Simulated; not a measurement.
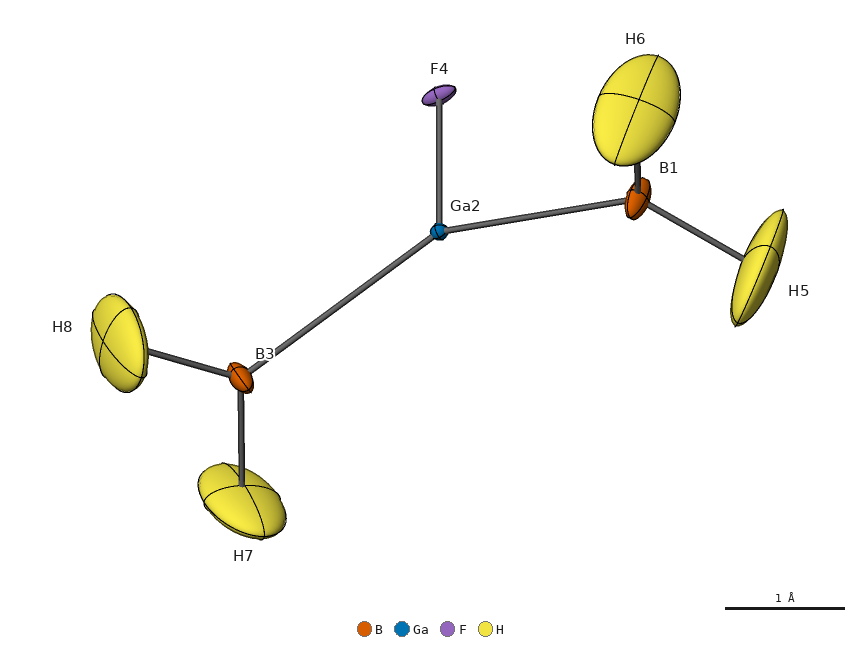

Displacement ellipsoids at the 50 % level, from the internal vibrations of the free molecule (harmonic, no overall translation or rotation; no half-axis is drawn under 0.075 Å). Vibrations computed with RKS PBE0-D4/def2-TZVP. Temperature: 298 K.

Which atom has the largest mean-square displacement?

H5, H6, H7, H8, with U_eq = 0.0721 Å².

Does H5 move more along its bond or across it?

Across it: the root-mean-square amplitude is 0.104 Å along the bond and up to 0.398 Å across, since bending and torsion are softer than stretching.

Give the displacement parameters, one line for each set of equivalent atoms.

```json
{"atom": "B1, B3", "U_eq (Å²)": "0.0094", "rms amplitudes (Å)": "0.059, 0.074, 0.139"}
{"atom": "Ga2", "U_eq (Å²)": "0.0014", "rms amplitudes (Å)": "0.029, 0.039, 0.042"}
{"atom": "F4", "U_eq (Å²)": "0.0051", "rms amplitudes (Å)": "0.047, 0.053, 0.102"}
{"atom": "H5, H6, H7, H8", "U_eq (Å²)": "0.0721", "rms amplitudes (Å)": "0.099, 0.219, 0.398"}
```

The PBE0-D4/def2-TZVP vibrational analysis behind this (8 atoms in its input) needed 2.8 min on 2 threads of Intel Xeon at 2.7 GHz. Launch command: `dft run in.yaml --threads 2 --pin off --events-out ev --progress --plain --max-ram 4352MiB`. The host was shared, and the program was a development build.
